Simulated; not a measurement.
# From contact to tunnelling in a linear Bi-P chain

How fast does the current decay across a gap in a linear Bi-P chain?

Calculated with an electronic-structure code; DFT PBE, plane waves, PAW; relaxation of a chain's period, in the first sound run; inputs show where later runs differ.

**1. Starting point**

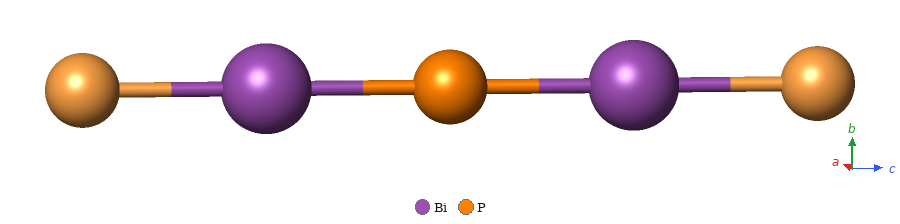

Start, viewed from the side, with the c axis across the page; bismuth purple, phosphorus orange. Some periodic images of atoms are drawn too.

The cell holds 2 atoms: 1 Bi and 1 P. Its edges and angles: a = 7.500 Å, b = 7.500 Å, c = 4.947 Å, α = 90.0°, β = 90.0°, γ = 90.0°. Vacuum lies along a and b. The structure's axis is c.

**2. The relaxed wire**

Band widths follow the bond lengths, so the chain is relaxed first. The atoms and the third cell vector are free; the box across stays fixed as vacuum. Moments are seeded so that a magnetic state can form if it lies lower. A Fermi-Dirac smearing is set since the result may be a metal. The pressure printed is a third of the stress's trace over the whole box, vacuum included; only the stress along the axis is relaxed.

input.yaml

```yaml
crystal:
  lattice:
    - [7.5, 0.0, 0.0]
    - [0.0, 7.5, 0.0]
    - [0.0, 0.0, 4.947]
  atoms:
    - { symbol: Bi, position: [0.5, 0.5, 0.0], spin: 0.5 }
    - { symbol: P, position: [0.5, 0.5, 0.5] }
magnetization:
  spin_polarized: true
kpoints:
  mp_grid: { grid: [1, 1, 17] }
scf:
  occupations: { method: fermi_dirac, width: 0.05 }
hamiltonian:
  xc: pbe
relax:
  cell: { fix: [a, b, alpha, beta, gamma] }
  max_steps: 60
```

The run is started by

```sh
$ dft run input.yaml --threads 4 --pin off --max-ram 8192MiB --backend cpu --events-out ev --progress --plain --runs-dir out
```

Numbers of over 12 decimals in the logs are rounded to 6 here.

The program printed:

```text
Engine: dft, x86_64-unknown-linux-gnu
Pseudopotentials: kind: paw
Pseudopotential: Bi, paw, valence charge 15, recommended cutoff 420 eV (normal), Bi.paw
Pseudopotential: P, paw, valence charge 5, recommended cutoff 420 eV (normal), P.paw
Functional definition: PBE
  parameter kappa = 0.804
  parameter beta = 0.066725
  exchange = pbe_x(kappa = kappa, mu = beta*pi^2/3)
  correlation = pbe_c(beta = beta)
Crystal: 2 atoms, lattice volume = 278.269 Å³
Basis set: ecut = 420 eV, 5433 PW (Γ), exchange–correlation on 108×108×72 points (8 copies of the dense FFT grid, shifted against one another)
Bands: 15, of which v1, the nominal top of the filled ones, is band 10 counted from 1 (9 counted from 0)
Symmetry: 16 space group operations
Space group: P4/mmm (ITA 123), of the structure as read, at distance tolerance 6.5e-5 Å
Magnetic group: BNS 123.339 (UNI 999), of the structure as read, at distance tolerance 6.5e-5 Å
k-points: 9 of 17
Non-local potential: Bi, projectors of the file, l = 0: 2, l = 1: 2, l = 2: 2, l = 3: 2
Non-local potential: P, projectors of the file, l = 0: 2, l = 1: 2, l = 2: 2
PAW form: soft (Blöchl's): semilocal exchange-correlation on the pseudo side does not see the compensation charge
PAW one-centre angular grid: Bi, 590 points (default); XC on 64 Gauss nodes
PAW one-centre angular grid: P, 110 points (default); XC on 64 Gauss nodes
Initial density: superposition of atomic densities (neutral atoms: chi_scale 0, normalization atom)
Starting moments: Σ|m| = 0.5 μB on 1 of 2 sites
Initial wavefunctions: pseudopotential atomic-orbital guess
Functional: x = pbe(κ = 0.804, μ = 0.219515), c = pbe(β = 0.066725)
SCF iter   1: F=—  HF=-13150.170241 eV  |F-HF|=—  |Δ(HF+E_count)|=         —  Δρ=1.12e-2 (↑1.12e-2 ↓9.77e-3)  dr2=2.78e0  dr2_m=9.08e-2  M=0.120 μB ∫|m|=0.148 μB  β_m=0.30  ethr=3.10e-3  ⟨swp⟩=7.2  Hψ=1712  notcnv=0
preconditioner: auto → LDOS  [metal: Δε(μ)=0.088 eV  Ē_g=6.538 eV  σ=0.050 eV  W_gap=0.41  n_scr=30 (ndim 8)  ℏωp=6.0 eV  f_vac=0.610  D(μ)=2.31/eV (n_scr^D=8)]
spin=Collinear: LDOS preconditioning applied to the charge; magnetization (m = ρ↑ − ρ↓) channel mixes plain (no charge-response kernel on spin).
SCF iter   2: F=—  HF=-13149.752990 eV  |F-HF|=—  |Δ(HF+E_count)|=   4.17e-1  Δρ=7.00e-3 (↑7.00e-3 ↓6.04e-3)  dr2=8.74e-1  dr2_m=4.65e-2  M=0.072 μB ∫|m|=0.109 μB  β_m=0.30  ethr=3.10e-3  ⟨swp⟩=2.3  Hψ=503  notcnv=0  defer=8
preconditioner: auto → Resta (q_TF=auto, 1.759 Å⁻¹)  ε∞=1.8  [insulator: Δε(μ)=0.159 eV  Ē_g=6.733 eV  σ=0.050 eV  W_gap=0.66  n_scr=30 (ndim 8)  ℏωp=6.2 eV  f_vac=0.620  D(μ)=1.72/eV (n_scr^D=4)  ε∞_Penn≈1.8  vacuum switching on, ρ_ref=3.3e-3 e/Å³]
spin=Collinear: Resta preconditioning applied to the charge; magnetization (m = ρ↑ − ρ↓) channel mixes plain (no charge-response kernel on spin).
SCF iter   3: F=—  HF=-13149.605894 eV  |F-HF|=—  |Δ(HF+E_count)|=   1.47e-1  Δρ=3.82e-3 (↑3.66e-3 ↓3.82e-3)  dr2=6.48e-2  dr2_m=2.28e-2  M=0.089 μB ∫|m|=0.096 μB  β_m=0.30  ethr=3.10e-3  ⟨swp⟩=2.4  Hψ=414  notcnv=0  defer=8
SCF iter   4: F=—  HF=-13149.620180 eV  |F-HF|=—  |Δ(HF+E_count)|=   1.43e-2  Δρ=2.79e-3 (↑2.79e-3 ↓2.42e-3)  dr2=8.18e-2  dr2_m=1.16e-2  M=0.073 μB ∫|m|=0.087 μB  β_m=0.30  ethr=3.24e-4  ⟨swp⟩=2.6  Hψ=447  notcnv=0  defer=8
SCF iter   5: F=—  HF=-13149.608986 eV  |F-HF|=—  |Δ(HF+E_count)|=   1.12e-2  Δρ=1.59e-3 (↑1.48e-3 ↓1.59e-3)  dr2=7.38e-4  dr2_m=5.85e-3  M=0.072 μB ∫|m|=0.079 μB  β_m=0.30  ethr=3.24e-4  ⟨swp⟩=2.3  Hψ=425  notcnv=0  defer=8
SCF iter   6: F=—  HF=-13149.609796 eV  |F-HF|=—  |Δ(HF+E_count)|=   8.11e-4  Δρ=1.14e-3 (↑1.06e-3 ↓1.14e-3)  dr2=4.22e-4  dr2_m=2.99e-3  M=0.064 μB ∫|m|=0.070 μB  β_m=0.30  ethr=3.69e-6  ⟨swp⟩=2.1  Hψ=404  notcnv=0  defer=8
SCF iter   7: F=—  HF=-13149.610255 eV  |F-HF|=—  |Δ(HF+E_count)|=   4.59e-4  Δρ=7.99e-4 (↑7.99e-4 ↓7.60e-4)  dr2=8.02e-5  dr2_m=1.54e-3  M=0.057 μB ∫|m|=0.063 μB  β_m=0.30  ethr=2.11e-6  ⟨swp⟩=2.2  Hψ=382  notcnv=0  defer=8
Mixer restart at iter 7: flushing history
spin-set hold released at iteration 7 (site moments contracting): the magnetisation degrees of freedom join the quasi-Newton model from the next iteration; the mixer history was flushed
SCF iter   8: F=—  HF=-13149.610443 eV  |F-HF|=—  |Δ(HF+E_count)|=   1.88e-4  Δρ=5.67e-4 (↑5.67e-4 ↓5.59e-4)  dr2=1.27e-5  dr2_m=8.06e-4  M=0.051 μB ∫|m|=0.057 μB  β_m=0.65  ethr=4.01e-7  ⟨swp⟩=1.6  Hψ=291  notcnv=0  defer=8
SCF iter   9: F=—  HF=-13149.610989 eV  |F-HF|=—  |Δ(HF+E_count)|=   5.46e-4  Δρ=1.99e-4 (↑1.99e-4 ↓1.26e-4)  dr2=6.81e-4  dr2_m=2.10e-5  M=0.031 μB ∫|m|=0.034 μB  β_m=0.49  ethr=6.37e-8  ⟨swp⟩=3.3  Hψ=558  notcnv=0  defer=8
SCF iter  10: F=—  HF=-13149.610895 eV  |F-HF|=—  |Δ(HF+E_count)|=   9.38e-5  Δρ=7.82e-5 (↑7.82e-5 ↓7.65e-5)  dr2=6.27e-7  dr2_m=1.52e-5  M=0.028 μB ∫|m|=0.031 μB  β_m=0.74  ethr=6.37e-8  ⟨swp⟩=3.0  Hψ=499  notcnv=0  defer=8
SCF iter  11: F=—  HF=-13149.610985 eV  |F-HF|=—  |Δ(HF+E_count)|=   9.04e-5  Δρ=4.89e-5 (↑4.82e-5 ↓4.89e-5)  dr2=8.11e-8  dr2_m=6.00e-6  M=0.018 μB ∫|m|=0.020 μB  β_m=0.87  ethr=3.13e-9  ⟨swp⟩=3.7  Hψ=591  notcnv=0  defer=8
SCF iter  12: F=—  HF=-13149.611031 eV  |F-HF|=—  |Δ(HF+E_count)|=   4.58e-5  Δρ=8.59e-6 (↑8.59e-6 ↓7.36e-6)  dr2=1.00e-7  dr2_m=1.33e-7  M=0.003 μB ∫|m|=0.003 μB  β_m=0.82  ethr=4.06e-10  ⟨swp⟩=6.9  Hψ=1211  notcnv=0
SCF iter  13: F=—  HF=-13149.611032 eV  |F-HF|=—  |Δ(HF+E_count)|=   9.15e-7  Δρ=2.30e-6 (↑2.30e-6 ↓2.02e-6)  dr2=8.39e-9  dr2_m=1.09e-8  M=0.001 μB ∫|m|=0.001 μB  β_m=0.91  ethr=4.06e-10  ⟨swp⟩=3.3  Hψ=1127  notcnv=0
SCF iter  14: F=—  HF=-13149.611032 eV  |F-HF|=—  |Δ(HF+E_count)|=   4.28e-8  Δρ=9.96e-7 (↑7.46e-7 ↓9.96e-7)  dr2=1.84e-9  dr2_m=1.71e-9  M=0.000 μB ∫|m|=0.000 μB  β_m=0.93  ethr=4.19e-11  ⟨swp⟩=4.6  Hψ=820  notcnv=0
SCF iter  15: F=—  HF=-13149.611032 eV  |F-HF|=—  |Δ(HF+E_count)|=   2.38e-9  Δρ=4.41e-7 (↑4.41e-7 ↓3.72e-7)  dr2=3.72e-11  dr2_m=4.21e-10  M=-0.000 μB ∫|m|=0.000 μB  β_m=0.96  ethr=9.21e-12  ⟨swp⟩=3.9  Hψ=693  notcnv=0
SCF iter  16: F=-13149.611032 eV  HF=-13149.611032 eV  |F-HF|=1.64e-11  |Δ(HF+E_count)|=   2.05e-9  Δρ=8.65e-8 (↑7.37e-8 ↓8.65e-8)  dr2=8.87e-12  dr2_m=1.56e-11  M=0.000 μB ∫|m|=0.000 μB  ethr=1.00e-12  ⟨swp⟩=3.4  Hψ=625  notcnv=0
[...]
SCF iter   5: F=-13149.634407 eV  HF=-13149.634407 eV  |F-HF|=5.32e-8  |Δ(HF+E_count)|=   2.62e-7  Δρ=3.03e-6 (↑3.03e-6 ↓2.50e-6)  dr2=8.92e-8  dr2_m=1.80e-9  M=-0.000 μB ∫|m|=0.000 μB  β_m=0.81  ethr=1.00e-9  ⟨swp⟩=5.1  Hψ=938  notcnv=0
iter 6 did not close the SCF: its close was put off for a magnetic moment that had not settled (scf_convergence_deferred on its scf_iter line)
SCF iter   6: F=-13149.634407 eV  HF=-13149.634407 eV  |F-HF|=4.11e-9  |Δ(HF+E_count)|=   1.52e-8  Δρ=5.92e-7 (↑5.92e-7 ↓3.84e-7)  dr2=5.11e-9  dr2_m=1.42e-10  M=-0.000 μB ∫|m|=0.000 μB  β_m=0.80  ethr=4.46e-10  ⟨swp⟩=3.0  Hψ=911  notcnv=0
iter 7 did not close the SCF: its close was put off for a magnetic moment that had not settled (scf_convergence_deferred on its scf_iter line)
SCF iter   7: F=-13149.634407 eV  HF=-13149.634407 eV  |F-HF|=4.55e-11  |Δ(HF+E_count)|=  6.48e-10  Δρ=2.33e-7 (↑2.33e-7 ↓1.70e-7)  dr2=2.50e-10  dr2_m=7.40e-11  M=-0.000 μB ∫|m|=0.000 μB  β_m=0.90  ethr=2.56e-11  ⟨swp⟩=1.4  Hψ=688  notcnv=0
SCF iter   8: F=-13149.634407 eV  HF=-13149.634407 eV  |F-HF|=6.18e-11  |Δ(HF+E_count)|=  3.02e-10  Δρ=1.12e-7 (↑1.12e-7 ↓1.01e-7)  dr2=4.24e-12  dr2_m=2.92e-11  M=-0.000 μB ∫|m|=0.000 μB  ethr=1.25e-12  ⟨swp⟩=1.0  Hψ=818  notcnv=0
the starting moments were not kept: the SCF closed with an absolute magnetisation of 4.8e-5 μB, where they sum to 0.5 μB in size (1 site). That is at most 0.1 of that sum. Measured as dr2_m measures the in/out step, that magnetisation stands 1.4e-10 eV from none, at or under the dr2_threshold of 2.0e-7 eV: it is no larger than a step whose dr2_m would equal this threshold.
SCF 3 converged in 8 iterations: F = -13149.634407 eV  dr2 = 4.24e-12
relax step   3: F+E_penalty+E_count = -13149.63440666 eV  Δ(F+E_penalty+E_count) = -2.060e-3 eV  max|allowed force component| = 1.069e-28 eV/Å  Δτ_max = 0.0000 Å  P = +0.089 GPa  Ω = 284.968 Å³  energy of the carried Pulay correction = -3.017e-4 eV  fix = [a, b, alpha, beta, gamma]  reactions: a +0.177, b +0.177 GPa  (8 SCF iters, dr2 threshold 2.00e-7 eV, accepted)
[...]
relax step   4: F+E_penalty+E_count = -13149.63453542 eV  Δ(F+E_penalty+E_count) = -1.288e-4 eV  max|allowed force component| = 9.032e-29 eV/Å  Δτ_max = 0.0000 Å  P = +0.119 GPa  Ω = 284.547 Å³  energy of the carried Pulay correction = -2.828e-4 eV  fix = [a, b, alpha, beta, gamma]  reactions: a +0.177, b +0.177 GPa  (5 SCF iters, dr2 threshold 1.93e-8 eV, accepted)
Initial wavefunctions: pseudopotential atomic-orbital guess (no wavefunctions were taken with the density)
iter 1 solved again at ethr=1.82e-7 eV; its pass at ethr=3.10e-3 eV (dr2=3.64e-5 eV) is discarded
SCF iter   1: F=—  HF=-13149.633734 eV  |F-HF|=—  |Δ(HF+E_count)|=         —  Δρ=3.33e-5 (↑3.33e-5 ↓3.33e-5)  dr2=4.10e-7  dr2_m=1.69e-11  M=0.000 μB ∫|m|=0.000 μB  β_m=0.30  ethr=1.82e-7  ⟨swp⟩=4.1  Hψ=2654  notcnv=0
preconditioner: auto → Resta (q_TF=auto, 1.753 Å⁻¹)  ε∞=1.9  [insulator: Δε(μ)=0.219 eV  Ē_g=6.611 eV  σ=0.050 eV  W_gap=0.80  n_scr=30 (ndim 8)  ℏωp=6.2 eV  f_vac=0.633  D(μ)=1.39/eV (n_scr^D=4)  ε∞_Penn≈1.9  vacuum switching on, ρ_ref=3.2e-3 e/Å³]
spin=Collinear: Resta preconditioning applied to the charge; magnetization (m = ρ↑ − ρ↓) channel mixes plain (no charge-response kernel on spin).
SCF iter   2: F=—  HF=-13149.634206 eV  |F-HF|=—  |Δ(HF+E_count)|=   4.72e-4  Δρ=2.33e-5 (↑2.33e-5 ↓2.33e-5)  dr2=1.83e-7  dr2_m=9.39e-12  M=0.000 μB ∫|m|=0.000 μB  β_m=0.57  ethr=2.05e-9  ⟨swp⟩=2.4  Hψ=410  notcnv=0
SCF iter   3: F=—  HF=-13149.634789 eV  |F-HF|=—  |Δ(HF+E_count)|=   5.83e-4  Δρ=4.44e-6 (↑4.44e-6 ↓4.44e-6)  dr2=1.28e-7  dr2_m=1.78e-12  M=0.000 μB ∫|m|=0.000 μB  β_m=0.46  ethr=9.14e-10  ⟨swp⟩=3.0  Hψ=417  notcnv=0
SCF iter   4: F=—  HF=-13149.634805 eV  |F-HF|=—  |Δ(HF+E_count)|=   1.61e-5  Δρ=1.12e-6 (↑1.12e-6 ↓1.12e-6)  dr2=2.52e-9  dr2_m=7.01e-13  M=0.000 μB ∫|m|=0.000 μB  β_m=0.55  ethr=6.39e-10  ⟨swp⟩=2.0  Hψ=328  notcnv=0
SCF iter   5: F=—  HF=-13149.634806 eV  |F-HF|=—  |Δ(HF+E_count)|=   1.14e-6  Δρ=2.31e-7 (↑2.31e-7 ↓2.24e-7)  dr2=2.93e-10  dr2_m=2.83e-13  M=0.000 μB ∫|m|=0.000 μB  β_m=0.66  ethr=1.26e-11  ⟨swp⟩=3.2  Hψ=495  notcnv=0
SCF iter   6: F=—  HF=-13149.634813 eV  |F-HF|=—  |Δ(HF+E_count)|=   6.74e-6  Δρ=6.29e-8 (↑6.29e-8 ↓5.91e-8)  dr2=8.40e-11  dr2_m=6.31e-14  M=0.000 μB ∫|m|=0.000 μB  β_m=0.69  ethr=1.47e-12  ⟨swp⟩=3.2  Hψ=566  notcnv=0
SCF iter   7: F=-13149.634813 eV  HF=-13149.634813 eV  |F-HF|=2.33e-10  |Δ(HF+E_count)|=  2.18e-10  Δρ=2.73e-8 (↑2.73e-8 ↓2.56e-8)  dr2=1.00e-11  dr2_m=4.17e-14  M=0.000 μB ∫|m|=0.000 μB  ethr=1.00e-12  ⟨swp⟩=6.0  Hψ=1263  notcnv=0
the starting moments were not kept: the SCF closed with an absolute magnetisation of 1.7e-6 μB, where they sum to 0.5 μB in size (1 site). That is at most 0.1 of that sum. Measured as dr2_m measures the in/out step, that magnetisation stands 1.9e-13 eV from none, at or under the dr2_threshold of 2.0e-11 eV: it is no larger than a step whose dr2_m would equal this threshold.
SCF 5 converged in 7 iterations: F = -13149.634813 eV  dr2 = 1.00e-11
relax step   5: F+E_penalty+E_count = -13149.63481317 eV  Δ(F+E_penalty+E_count) = -2.777e-4 eV  max|allowed force component| = 4.063e-29 eV/Å  Δτ_max = 0.0000 Å  P = +0.119 GPa  Ω = 284.547 Å³  fix = [a, b, alpha, beta, gamma]  reactions: a +0.177, b +0.177 GPa  stress off target by 3.22e-3 GPa on what of the cell is left free  SCF on the basis re-selected at this cell (its energy is not comparable with the rows above)  (7 SCF iters)
basis re-selected at this cell: Δ(F+E_penalty+E_count) = -2.777e-4 eV, ΔP = -0.000 GPa vs the last step (what re-selecting the basis moved, of the pressure what is left beyond the Pulay correction that the steps carried, after the strain that the cell walked since its last selection, with what the two solves' SCF thresholds leave and, on support functions, any second-order correction that the steps lacked; it is no m [...]
SCF converged after 7 iterations
Magnetization: 0.0000 μB (10.0000 up, 10.0000 down)
Absolute magnetization: 0.0000 μB (∫|ρ↑−ρ↓|, with the PAW one-centre terms)
Spin contamination: 0.0000 ħ² per cell (⟨S²⟩ above its minimum at these occupations)
Per-site moments (μB) at R_I (Å): [(2.3484081000371917e-7, 1.043339), (-4.184027715130906e-7, 1.043339)]
Free energy (F): -13149.634813 eV
Harris-Foulkes:  -13149.634813 eV  (|F-HF|=2.33e-10)
Internal energy: -13149.621501 eV  (E = F + TS)
E sigma→0 (E₀):  -13149.628157 eV
Entropy (-TS):   -0.013312 eV (-6.656 meV/atom)
Fermi energy:    -2.233562 eV
--- Per-component energies (eV) ---
  E_band       = -320.140524
  E_kinetic    = 368.201726
  E_local      = -3384.173771  (includes V_loc(G=0)·N_el)
  E_nonlocal   = 594.201548
  E_hartree    = 1297.618845
  E_xc         = -209.035885
  E_vxc        = -199.830635  (∫ρ·V_xc dr)
  E_paw        = -11232.639458  (= ΣΔE_a)
  E_vpaw       = -293.776690  (= ΣTr[D̂ρ^β])
  E_aug_tail   = -0.000434  (compensation charges beyond the density's cutoff)
  E_ewald      = -583.794074
  E_smearing   = -0.013312  (= −TS)
  E_closure    = 0.000000  (closes the sum)
  Σ components = -13149.634813   (vs F -13149.634813, Δ=0.00e0)
--- Forces (eV/Å), atoms counted from 1 ---
  atom   1  Bi     0.00000000    -0.00000000     0.00000000
  atom   2  P      0.00000000    -0.00000000     0.00000000
  max |Σ_I F_I| component: 9.55e-29 eV/Å
--- Stress (GPa, compression-positive) ---
        0.177157       0.000000       0.000000
        0.000000       0.177157       0.000000
        0.000000       0.000000       0.003223
  P = ⅓ Tr σ = 0.1192 GPa (1.192 kbar)
--- Relaxed structure (4 steps of the walk, 4 accepted, 1 SCFs on fresh bases) ---
  F+E_penalty+E_count = -13149.63481317 eV   max|allowed force component| = 4.063e-29 eV/Å   (the final SCF, on the basis selected at the relaxed cell)
  cell:  # Å, volume = 284.5469 Å³
    - [7.5, 0.0, 0.0]
    - [0.0, 7.5, 0.0]
    - [0.0, 0.0, 5.058612]
  atoms:
    - { symbol: Bi, position: [0.5, 0.5, 0.0] }
    - { symbol: P, position: [0.5, 0.5, 0.5] }
```

It took 6.1 s on 4 threads of Intel Xeon 6975P-C (Granite Rapids), shared host; peak memory 0.64 GiB.

Relaxation path:

```csv
step,energy less that of the first step (eV),largest force component (eV/Å),pressure (GPa),volume (Å³)
1,0.0000,0.0000,0.50,278.27
2,-0.0213,0.0000,0.25,282.70
3,-0.0234,0.0000,0.09,284.97
4,-0.0235,0.0000,0.12,284.55
5*,-0.0238,0.0000,0.12,284.55
```

Relaxation steps marked * repeat the geometry before them on a plane-wave basis chosen anew for their cell, so energy and pressure can jump there.

The run keeps the 16 symmetry operations that it works with, so distortions that break them were not tested.

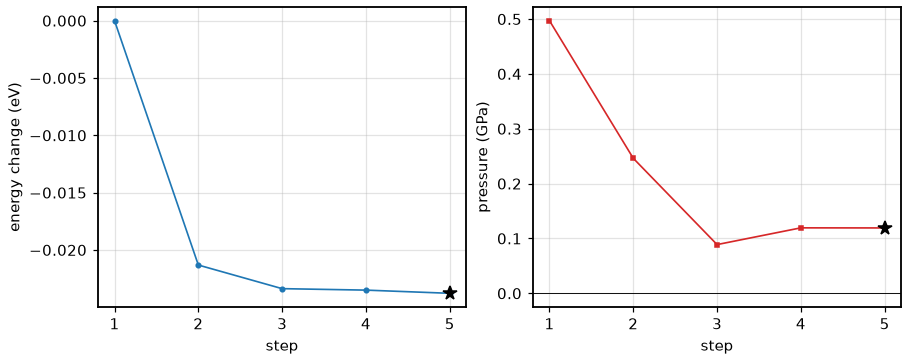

Energy and pressure along the relaxation. Stars mark steps on a basis chosen anew.

```csv
cell as run,before,after,change
c (Å),4.947,5.059,+2.3 %
```

The relaxed structure:

```
Bi P
1.0
     7.50000    0.00000    0.00000
     0.00000    7.50000    0.00000
     0.00000    0.00000    5.05861
Bi P
1 1
Direct
  0.50000 0.50000 0.00000
  0.50000 0.50000 0.50000
```

This step gave:

| Quantity | Value |
| --- | --- |
| energy at zero smearing | -13149.6282 eV |
| cell length along the wire | 5.059 Å |

The cell's length comes to 5.059 Å with no moment.

(Continued in part 2 of 4.)

[Logs are printed without paths, hosts, clocks, repeated set-up lines and the standing remarks that a program may print on its own settings, such as how far it seeks lower states.]

[Hosts, paths, dates, database ids (printed as entryN), source tags and the programs' standing remarks are cut or masked in the printed files.]
